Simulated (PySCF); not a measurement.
# C₂H₇BN₂: core binding energies at several levels of theory, part 2 of 4

PySCF 2.14.0. Atoms count from 0. The steps go on from the part before.

### 5 Core holes by ΔSCF: PBE0, X2C

What the job is given:

```
{"job": {"kind": "xps", "xc": "PBE0"}, "charge": 0, "multiplicity": 1}
C      2.540207     0.378921     0.302206
C      1.130874     0.044505     0.330687
N      0.010870    -0.222926     0.351180
B     -1.687570    -0.581578     0.317035
N     -2.329821     0.090332    -0.800642
H      2.703766     1.258924    -0.336310
H      2.892412     0.605709     1.318702
H      3.120006    -0.465547    -0.097193
H     -1.612591    -1.802123     0.235399
H     -1.982763    -0.166105     1.431587
H     -2.221758    -0.249772    -1.746093
H     -2.524191     1.081630    -0.771518
```

Method: delta-SCF UKS PBE0, pcX-2 on the ionised atom, pcseg-1 elsewhere, spin-free X2C.

Log:

```text
ground state, core basis on atom 0 (C), 136 functions
  cycle   1  E = -214.50517435  |g| = 5.19e-01
  cycle   2  E = -214.37163080  |g| = 9.45e-01
  cycle   3  E = -214.57434812  |g| = 1.73e-01
  cycle   4  E = -214.57987776  |g| = 6.88e-02
  cycle   5  E = -214.58085754  |g| = 1.49e-02
  cycle   6  E = -214.58091417  |g| = 2.39e-03
  cycle   7  E = -214.58091547  |g| = 6.26e-04
  cycle   8  E = -214.58091627  |g| = 1.32e-04
  E(ground) = -214.58090226 Eh
hole in C 1s of atom 0
  cycle   1  E = -203.28042798  |g| = 1.51e+00
  cycle   2  E = -199.77933256  |g| = 2.72e+00
  cycle   3  E = -203.32932270  |g| = 9.60e-01
  cycle   4  E = -203.74210750  |g| = 4.38e-01
  cycle   5  E = -203.78710879  |g| = 2.70e-01
  cycle   6  E = -203.82031849  |g| = 7.53e-02
  cycle   7  E = -203.82271047  |g| = 1.30e-02
  cycle   8  E = -203.82279365  |g| = 5.29e-03
  cycle   9  E = -203.82280961  |g| = 1.62e-03
  cycle  10  E = -203.82281255  |g| = 5.55e-04
  cycle  11  E = -203.82281326  |g| = 3.07e-04
  E(ion) = -203.82282869 Eh   <S^2> = 0.7622   hole on atom = 1.000   binding energy = 292.742 eV
ground state, core basis on atom 1 (C), 136 functions
  cycle   1  E = -214.58669876  |g| = 6.08e-02
  cycle   2  E = -214.58660903  |g| = 2.85e-02
  cycle   3  E = -214.58645432  |g| = 3.94e-02
  cycle   4  E = -214.58677206  |g| = 6.77e-03
  cycle   5  E = -214.58678296  |g| = 4.38e-04
  E(ground) = -214.58682421 Eh
hole in C 1s of atom 1
  cycle   1  E = -203.27582534  |g| = 1.51e+00
  cycle   2  E = -199.31422988  |g| = 2.67e+00
  cycle   3  E = -203.34104095  |g| = 9.56e-01
  cycle   4  E = -203.69262003  |g| = 5.58e-01
  cycle   5  E = -203.78527009  |g| = 3.32e-01
  cycle   6  E = -203.82878432  |g| = 8.36e-02
  cycle   7  E = -203.83258792  |g| = 2.82e-02
  cycle   8  E = -203.83309524  |g| = 1.01e-02
  cycle   9  E = -203.83324598  |g| = 4.63e-03
  cycle  10  E = -203.83335017  |g| = 4.64e-03
  cycle  11  E = -203.83340627  |g| = 3.32e-03
  cycle  12  E = -203.83341498  |g| = 1.91e-03
  cycle  13  E = -203.83342120  |g| = 4.11e-04
  E(ion) = -203.83350655 Eh   <S^2> = 0.8566   hole on atom = 1.000   binding energy = 292.613 eV
ground state, core basis on atom 2 (N), 136 functions
  cycle   1  E = -214.59437420  |g| = 7.85e-02
  cycle   2  E = -214.59329352  |g| = 7.96e-02
  cycle   3  E = -214.59398678  |g| = 5.49e-02
  cycle   4  E = -214.59461298  |g| = 1.89e-03
  cycle   5  E = -214.59461392  |g| = 3.75e-04
  E(ground) = -214.59459712 Eh
hole in N 1s of atom 2
  cycle   1  E = -198.97753803  |g| = 1.87e+00
  cycle   2  E = -196.83017215  |g| = 2.45e+00
  cycle   3  E = -199.21623787  |g| = 9.43e-01
  cycle   4  E = -199.61914301  |g| = 4.05e-01
  cycle   5  E = -199.67044875  |g| = 1.46e-01
  cycle   6  E = -199.67740045  |g| = 6.10e-02
  cycle   7  E = -199.67969872  |g| = 9.01e-03
  cycle   8  E = -199.67977655  |g| = 5.60e-03
  cycle   9  E = -199.67981592  |g| = 2.55e-03
  cycle  10  E = -199.67983739  |g| = 1.41e-03
  cycle  11  E = -199.67984453  |g| = 7.93e-04
  cycle  12  E = -199.67984639  |g| = 3.87e-04
  E(ion) = -199.67986598 Eh   <S^2> = 0.7811   hole on atom = 1.000   binding energy = 405.851 eV
ground state, core basis on atom 3 (B), 136 functions
  cycle   1  E = -214.57581570  |g| = 5.43e-02
  cycle   2  E = -214.57523372  |g| = 6.19e-02
  cycle   3  E = -214.57581043  |g| = 3.28e-02
  cycle   4  E = -214.57603326  |g| = 6.14e-03
  cycle   5  E = -214.57604248  |g| = 5.89e-04
  cycle   6  E = -214.57604346  |g| = 1.77e-04
  E(ground) = -214.57597280 Eh
hole in B 1s of atom 3
  cycle   1  E = -207.03253950  |g| = 1.17e+00
  cycle   2  E = -206.67570519  |g| = 1.33e+00
  cycle   3  E = -207.34061311  |g| = 4.85e-01
  cycle   4  E = -207.40334254  |g| = 3.07e-01
  cycle   5  E = -207.44130147  |g| = 7.16e-02
  cycle   6  E = -207.44331829  |g| = 1.92e-02
  cycle   7  E = -207.44348770  |g| = 3.73e-03
  cycle   8  E = -207.44349630  |g| = 1.29e-03
  cycle   9  E = -207.44349836  |g| = 4.42e-04
  E(ion) = -207.44344650 Eh   <S^2> = 0.7634   hole on atom = 1.000   binding energy = 194.086 eV
ground state, core basis on atom 4 (N), 136 functions
  cycle   1  E = -214.59319154  |g| = 7.19e-02
  cycle   2  E = -214.59319368  |g| = 1.15e-02
  cycle   3  E = -214.59316903  |g| = 1.58e-02
  cycle   4  E = -214.59322031  |g| = 1.70e-03
  cycle   5  E = -214.59321993  |g| = 4.94e-04
  E(ground) = -214.59327795 Eh
hole in N 1s of atom 4
  cycle   1  E = -199.10258594  |g| = 1.87e+00
  cycle   2  E = -198.87454571  |g| = 1.79e+00
  cycle   3  E = -199.76786479  |g| = 2.56e-01
  cycle   4  E = -199.77964543  |g| = 1.52e-01
  cycle   5  E = -199.78909358  |g| = 3.40e-02
  cycle   6  E = -199.78956645  |g| = 6.19e-03
  cycle   7  E = -199.78958847  |g| = 1.88e-03
  cycle   8  E = -199.78959129  |g| = 5.77e-04
  cycle   9  E = -199.78959203  |g| = 2.78e-04
  E(ion) = -199.78959882 Eh   <S^2> = 0.7600   hole on atom = 1.000   binding energy = 402.829 eV
```

Run time: 54 s. Hardware: 1 thread of Arm Neoverse N1, shared host; peak memory 0.5 GiB.

Binding energies by hole, beside the orbital energy of the ground state; the difference holds orbital relaxation and, for a density functional, its self-interaction error:

```
     hole  stands for                       environment          ΔSCF (eV)  −ε (eV)   ⟨S²⟩
C1s on C0          C0      methyl carbon α to a nitrile             292.74    280.5  0.762
C1s on C1          C1             nitrilium-type carbon  292.61 (doubtful)    280.8  0.857
N1s on N2          N2  donor nitrogen of a Lewis adduct             405.85    393.1  0.781
B1s on B3          B3          boron bonded to 2 N, 2 H             194.09    183.2  0.763
N1s on N4          N4         nitrogen bonded to B, 2 H             402.83    389.6  0.760
```

Doubtful: the ion did not converge, its hole moved, or its ⟨S²⟩ is well above 0.75.

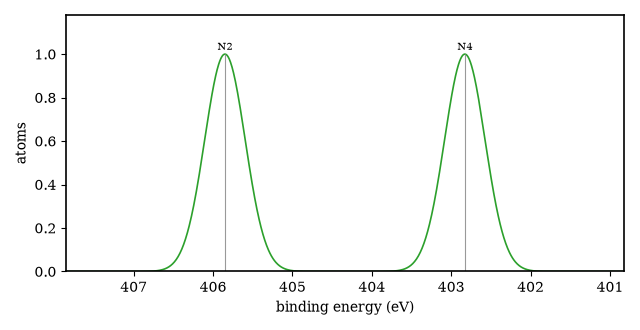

The N1s photoelectron lines, weighted by the number of atoms. Lines are broadened to a width of 0.60 eV (Gaussian).

### 6 Core holes by ΔSCF: PBE, X2C

Same as in step 5 but for these lines:

```diff
@@ -1,2 +1,2 @@
-{"job": {"kind": "xps", "xc": "PBE0"}, "charge": 0, "multiplicity": 1}
+{"job": {"kind": "xps", "xc": "PBE"}, "charge": 0, "multiplicity": 1}
 C      2.540207     0.378921     0.302206
```

Method: delta-SCF UKS PBE, pcX-2 on the ionised atom, pcseg-1 elsewhere, spin-free X2C.

Log:

```text
ground state, core basis on atom 0 (C), 136 functions
  cycle   1  E = -214.45759951  |g| = 6.21e-01
  cycle   2  E = -213.22210882  |g| = 2.00e+00
  cycle   3  E = -214.52970205  |g| = 3.42e-01
  cycle   4  E = -214.56056111  |g| = 1.43e-01
  cycle   5  E = -214.55945110  |g| = 1.62e-01
  cycle   6  E = -214.56508130  |g| = 1.72e-02
  cycle   7  E = -214.56515781  |g| = 5.66e-03
  cycle   8  E = -214.56516692  |g| = 1.25e-03
  cycle   9  E = -214.56516652  |g| = 3.16e-04
  E(ground) = -214.56515718 Eh
hole in C 1s of atom 0
  cycle   1  E = -203.28109751  |g| = 1.52e+00
  cycle   2  E = -191.71063692  |g| = 3.98e+00
  cycle   3  E = -203.03819282  |g| = 1.17e+00
  cycle   4  E = -203.42587000  |g| = 9.62e-01
  cycle   5  E = -202.34290131  |g| = 1.28e+00
  cycle   6  E = -203.81232746  |g| = 1.54e-01
  cycle   7  E = -203.82193629  |g| = 1.10e-01
  cycle   8  E = -203.82788818  |g| = 3.42e-02
  cycle   9  E = -203.82865645  |g| = 9.55e-03
  cycle  10  E = -203.82870825  |g| = 1.70e-03
  cycle  11  E = -203.82871019  |g| = 5.76e-04
  cycle  12  E = -203.82871041  |g| = 1.13e-04
  E(ion) = -203.82874065 Eh   <S^2> = 0.7608   hole on atom = 1.000   binding energy = 292.153 eV
ground state, core basis on atom 1 (C), 136 functions
  cycle   1  E = -214.57022896  |g| = 7.55e-02
  cycle   2  E = -214.56963679  |g| = 5.68e-02
  cycle   3  E = -214.56856057  |g| = 9.08e-02
  cycle   4  E = -214.57029562  |g| = 1.48e-02
  cycle   5  E = -214.57035043  |g| = 1.77e-03
  cycle   6  E = -214.57035154  |g| = 5.18e-04
  cycle   7  E = -214.57035070  |g| = 6.18e-05
  E(ground) = -214.57041417 Eh
hole in C 1s of atom 1
  cycle   1  E = -203.28155902  |g| = 1.52e+00
  cycle   2  E = -198.03482780  |g| = 3.09e+00
  cycle   3  E = -203.15429805  |g| = 1.14e+00
  cycle   4  E = -203.48630706  |g| = 9.09e-01
  cycle   5  E = -203.75174321  |g| = 4.22e-01
  cycle   6  E = -203.83945039  |g| = 1.15e-01
  cycle   7  E = -203.82660497  |g| = 1.82e-01
  cycle   8  E = -203.84724436  |g| = 3.41e-02
  cycle   9  E = -203.84794603  |g| = 8.60e-03
  cycle  10  E = -203.84799306  |g| = 1.19e-03
  cycle  11  E = -203.84799483  |g| = 1.09e-03
  cycle  12  E = -203.84799567  |g| = 4.48e-04
  E(ion) = -203.84811280 Eh   <S^2> = 0.8374   hole on atom = 1.000   binding energy = 291.769 eV
ground state, core basis on atom 2 (N), 136 functions
  cycle   1  E = -214.57824834  |g| = 9.76e-02
  cycle   2  E = -214.57453425  |g| = 1.39e-01
  cycle   3  E = -214.57660482  |g| = 9.66e-02
  cycle   4  E = -214.57857709  |g| = 8.97e-03
  cycle   5  E = -214.57859737  |g| = 8.91e-04
  cycle   6  E = -214.57859707  |g| = 3.79e-04
  E(ground) = -214.57857724 Eh
hole in N 1s of atom 2
  cycle   1  E = -198.98090870  |g| = 1.88e+00
  cycle   2  E = -194.29276136  |g| = 2.97e+00
  cycle   3  E = -198.62695045  |g| = 1.35e+00
  cycle   4  E = -199.56102517  |g| = 5.61e-01
  cycle   5  E = -199.53063161  |g| = 5.09e-01
  cycle   6  E = -199.66847671  |g| = 1.77e-01
  cycle   7  E = -199.65037197  |g| = 2.37e-01
  cycle   8  E = -199.68761630  |g| = 2.03e-02
  cycle   9  E = -199.68734988  |g| = 2.79e-02
  cycle  10  E = -199.68803457  |g| = 3.03e-03
  cycle  11  E = -199.68804244  |g| = 1.00e-03
  cycle  12  E = -199.68804383  |g| = 1.17e-03
  cycle  13  E = -199.68804590  |g| = 3.78e-04
  E(ion) = -199.68807214 Eh   <S^2> = 0.7698   hole on atom = 1.000   binding energy = 405.191 eV
ground state, core basis on atom 3 (B), 136 functions
  cycle   1  E = -214.56070440  |g| = 6.45e-02
  cycle   2  E = -214.55898281  |g| = 9.61e-02
  cycle   3  E = -214.56017463  |g| = 5.97e-02
  cycle   4  E = -214.56090044  |g| = 1.44e-02
  cycle   5  E = -214.56095810  |g| = 2.64e-03
  cycle   6  E = -214.56095954  |g| = 5.95e-04
  cycle   7  E = -214.56095968  |g| = 7.98e-05
  E(ground) = -214.56086474 Eh
hole in B 1s of atom 3
  cycle   1  E = -207.02613474  |g| = 1.18e+00
  cycle   2  E = -205.77835435  |g| = 1.94e+00
  cycle   3  E = -207.14591622  |g| = 8.12e-01
  cycle   4  E = -207.32814961  |g| = 5.12e-01
  cycle   5  E = -207.42024881  |g| = 2.26e-01
  cycle   6  E = -207.44197832  |g| = 4.71e-02
  cycle   7  E = -207.44302701  |g| = 1.10e-02
  cycle   8  E = -207.44309166  |g| = 3.26e-03
  cycle   9  E = -207.44309716  |g| = 5.25e-04
  cycle  10  E = -207.44309728  |g| = 2.36e-04
  E(ion) = -207.44302738 Eh   <S^2> = 0.7628   hole on atom = 1.000   binding energy = 193.686 eV
ground state, core basis on atom 4 (N), 136 functions
  cycle   1  E = -214.57783436  |g| = 9.03e-02
  cycle   2  E = -214.57775298  |g| = 2.40e-02
  cycle   3  E = -214.57746878  |g| = 4.31e-02
  cycle   4  E = -214.57787113  |g| = 7.90e-03
  cycle   5  E = -214.57788391  |g| = 2.19e-03
  cycle   6  E = -214.57788383  |g| = 3.13e-04
  E(ground) = -214.57797406 Eh
hole in N 1s of atom 4
  cycle   1  E = -199.09438661  |g| = 1.88e+00
  cycle   2  E = -198.38462096  |g| = 2.17e+00
  cycle   3  E = -199.72902243  |g| = 3.90e-01
  cycle   4  E = -199.69534920  |g| = 4.45e-01
  cycle   5  E = -199.78161940  |g| = 7.36e-02
  cycle   6  E = -199.78373620  |g| = 2.03e-02
  cycle   7  E = -199.78397468  |g| = 3.70e-03
  cycle   8  E = -199.78398056  |g| = 1.02e-03
  cycle   9  E = -199.78398068  |g| = 3.22e-04
  E(ion) = -199.78400153 Eh   <S^2> = 0.7581   hole on atom = 1.000   binding energy = 402.564 eV
```

Run time: 32 s. Hardware: 1 thread of Arm Neoverse N1, shared host; peak memory 0.5 GiB.

Binding energies by hole, beside the orbital energy of the ground state; the difference holds orbital relaxation and, for a density functional, its self-interaction error:

```
     hole  stands for                       environment  ΔSCF (eV)  −ε (eV)   ⟨S²⟩
C1s on C0          C0      methyl carbon α to a nitrile     292.15    271.2  0.761
C1s on C1          C1             nitrilium-type carbon     291.77    271.3  0.837
N1s on N2          N2  donor nitrogen of a Lewis adduct     405.19    382.0  0.770
B1s on B3          B3          boron bonded to 2 N, 2 H     193.69    175.7  0.763
N1s on N4          N4         nitrogen bonded to B, 2 H     402.56    378.9  0.758
```

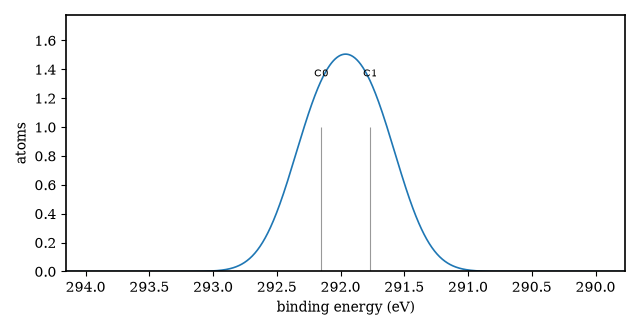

The C1s photoelectron lines, weighted by the number of atoms. Lines are broadened to a width of 0.60 eV (Gaussian).

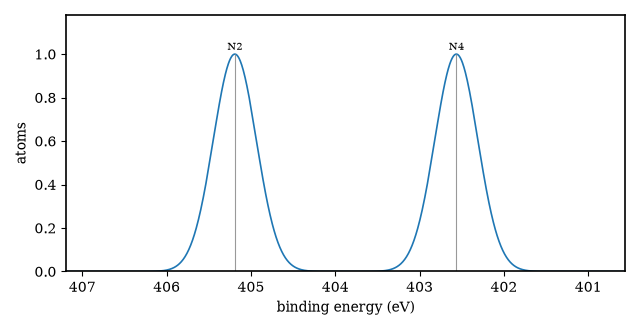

The N1s photoelectron lines, weighted by the number of atoms. Lines are broadened to a width of 0.60 eV (Gaussian).

### 7 X-ray photoelectron lines: HF, X2C

Same as in step 6 but for these lines:

```diff
@@ -1,2 +1,2 @@
-{"job": {"kind": "xps", "xc": "PBE"}, "charge": 0, "multiplicity": 1}
+{"job": {"kind": "xps", "xc": "HF"}, "charge": 0, "multiplicity": 1}
 C      2.540207     0.378921     0.302206
```

With the program's defaults for keys left out, this is: delta-SCF UKS HF, pcX-2 on the ionised atom, pcseg-1 elsewhere, spin-free X2C.

Log:

```text
ground state, core basis on atom 0 (C), 136 functions
  cycle   1  E = -213.34284829  |g| = 5.58e-01
  cycle   2  E = -213.41586075  |g| = 3.85e-01
  cycle   3  E = -213.44665893  |g| = 9.50e-02
  cycle   4  E = -213.44938268  |g| = 3.33e-02
  cycle   5  E = -213.44967747  |g| = 6.20e-03
  cycle   6  E = -213.44969262  |g| = 2.69e-03
  cycle   7  E = -213.44969489  |g| = 6.43e-04
  cycle   8  E = -213.44969504  |g| = 1.05e-04
  E(ground) = -213.44969504 Eh
hole in C 1s of atom 0
  cycle   1  E = -202.12880077  |g| = 1.49e+00
  cycle   2  E = -202.48771403  |g| = 7.20e-01
  cycle   3  E = -202.65393988  |g| = 1.56e-01
  cycle   4  E = -202.66181146  |g| = 7.87e-02
  cycle   5  E = -202.66450757  |g| = 1.63e-02
  cycle   6  E = -202.66493294  |g| = 9.51e-03
  cycle   7  E = -202.66515690  |g| = 4.06e-03
  cycle   8  E = -202.66520528  |g| = 2.74e-03
  cycle   9  E = -202.66522902  |g| = 2.58e-03
  cycle  10  E = -202.66525297  |g| = 2.49e-03
  cycle  11  E = -202.66535415  |g| = 2.08e-03
  cycle  12  E = -202.66552717  |g| = 8.11e-04
  cycle  13  E = -202.66553475  |g| = 2.82e-04
  E(ion) = -202.66553475 Eh   <S^2> = 0.8223   hole on atom = 1.000   binding energy = 293.452 eV
ground state, core basis on atom 1 (C), 136 functions
  cycle   1  E = -213.45727363  |g| = 3.14e-02
  cycle   2  E = -213.45738995  |g| = 5.55e-03
  cycle   3  E = -213.45739510  |g| = 3.78e-03
  cycle   4  E = -213.45739794  |g| = 7.19e-04
  cycle   5  E = -213.45739808  |g| = 2.02e-04
  E(ground) = -213.45739808 Eh
hole in C 1s of atom 1
  cycle   1  E = -202.11936982  |g| = 1.49e+00
  cycle   2  E = -202.28042499  |g| = 1.03e+00
  cycle   3  E = -202.62654862  |g| = 2.78e-01
  cycle   4  E = -202.65668011  |g| = 7.75e-02
  cycle   5  E = -202.66028640  |g| = 3.12e-02
  cycle   6  E = -202.66249980  |g| = 2.92e-02
  cycle   7  E = -202.66471550  |g| = 2.82e-02
  cycle   8  E = -202.66827385  |g| = 2.69e-02
  cycle   9  E = -202.67297437  |g| = 4.24e-02
  cycle  10  E = -202.67729614  |g| = 9.96e-03
  cycle  11  E = -202.67793976  |g| = 1.17e-03
  cycle  12  E = -202.67794082  |g| = 6.10e-04
  cycle  13  E = -202.67794237  |g| = 1.64e-04
  E(ion) = -202.67794237 Eh   <S^2> = 1.3310   hole on atom = 1.000   binding energy = 293.324 eV
ground state, core basis on atom 2 (N), 136 functions
  cycle   1  E = -213.46503604  |g| = 3.28e-02
  cycle   2  E = -213.46511653  |g| = 1.62e-02
  cycle   3  E = -213.46516074  |g| = 7.24e-03
  cycle   4  E = -213.46517126  |g| = 3.75e-04
  E(ground) = -213.46517126 Eh
hole in N 1s of atom 2
  cycle   1  E = -197.83100130  |g| = 1.84e+00
  cycle   2  E = -198.10082760  |g| = 1.22e+00
  cycle   3  E = -198.51165279  |g| = 2.13e-01
  cycle   4  E = -198.52871222  |g| = 5.50e-02
  cycle   5  E = -198.53065967  |g| = 2.54e-02
  cycle   6  E = -198.53241689  |g| = 1.93e-02
  cycle   7  E = -198.53438895  |g| = 1.29e-02
  cycle   8  E = -198.53524749  |g| = 5.58e-03
  cycle   9  E = -198.53532132  |g| = 1.33e-03
  cycle  10  E = -198.53532412  |g| = 7.09e-04
  cycle  11  E = -198.53532492  |g| = 3.33e-04
  E(ion) = -198.53532492 Eh   <S^2> = 0.9321   hole on atom = 1.000   binding energy = 406.262 eV
ground state, core basis on atom 3 (B), 136 functions
  cycle   1  E = -213.44413792  |g| = 3.11e-02
  cycle   2  E = -213.44425638  |g| = 1.60e-02
  cycle   3  E = -213.44430318  |g| = 6.31e-03
  cycle   4  E = -213.44431186  |g| = 8.09e-04
  cycle   5  E = -213.44431212  |g| = 2.40e-04
  E(ground) = -213.44431212 Eh
hole in B 1s of atom 3
  cycle   1  E = -205.89493653  |g| = 1.16e+00
  cycle   2  E = -206.19819277  |g| = 4.67e-01
  cycle   3  E = -206.28515323  |g| = 1.37e-01
  cycle   4  E = -206.29242387  |g| = 5.52e-02
  cycle   5  E = -206.29383869  |g| = 1.39e-02
  cycle   6  E = -206.29413106  |g| = 8.75e-03
  cycle   7  E = -206.29430483  |g| = 4.28e-03
  cycle   8  E = -206.29435130  |g| = 1.62e-03
  cycle   9  E = -206.29435825  |g| = 8.60e-04
  cycle  10  E = -206.29436016  |g| = 6.06e-04
  cycle  11  E = -206.29436157  |g| = 5.10e-04
  cycle  12  E = -206.29436326  |g| = 4.05e-04
  E(ion) = -206.29436326 Eh   <S^2> = 0.7791   hole on atom = 1.000   binding energy = 194.560 eV
ground state, core basis on atom 4 (N), 136 functions
  cycle   1  E = -213.46174484  |g| = 2.81e-02
  cycle   2  E = -213.46181711  |g| = 3.63e-03
  cycle   3  E = -213.46182147  |g| = 1.70e-03
  cycle   4  E = -213.46182222  |g| = 5.31e-04
  cycle   5  E = -213.46182236  |g| = 2.23e-04
  E(ground) = -213.46182236 Eh
hole in N 1s of atom 4
  cycle   1  E = -197.97321496  |g| = 1.84e+00
  cycle   2  E = -198.40970640  |g| = 9.67e-01
  cycle   3  E = -198.65197246  |g| = 1.01e-01
  cycle   4  E = -198.65550332  |g| = 2.23e-02
  cycle   5  E = -198.65593540  |g| = 1.53e-02
  cycle   6  E = -198.65614925  |g| = 7.07e-03
  cycle   7  E = -198.65622640  |g| = 2.03e-03
  cycle   8  E = -198.65623284  |g| = 6.14e-04
  cycle   9  E = -198.65623332  |g| = 2.22e-04
  E(ion) = -198.65623332 Eh   <S^2> = 0.7746   hole on atom = 1.000   binding energy = 402.881 eV
```

Wall time 29 s (1 thread of Arm Neoverse N1, shared host); peak memory 0.5 GiB.

Binding energies by hole, beside the orbital energy of the ground state; the difference holds orbital relaxation and, for a density functional, its self-interaction error:

```
     hole  stands for                       environment          ΔSCF (eV)  −ε (eV)   ⟨S²⟩
C1s on C0          C0      methyl carbon α to a nitrile             293.45    308.1  0.822
C1s on C1          C1             nitrilium-type carbon  293.32 (doubtful)    308.5  1.331
N1s on N2          N2  donor nitrogen of a Lewis adduct  406.26 (doubtful)    425.4  0.932
B1s on B3          B3          boron bonded to 2 N, 2 H             194.56    205.4  0.779
N1s on N4          N4         nitrogen bonded to B, 2 H             402.88    421.5  0.775
```

Doubtful: the ion did not converge, its hole moved, or its ⟨S²⟩ is well above 0.75.

[end of part 2 of 4]
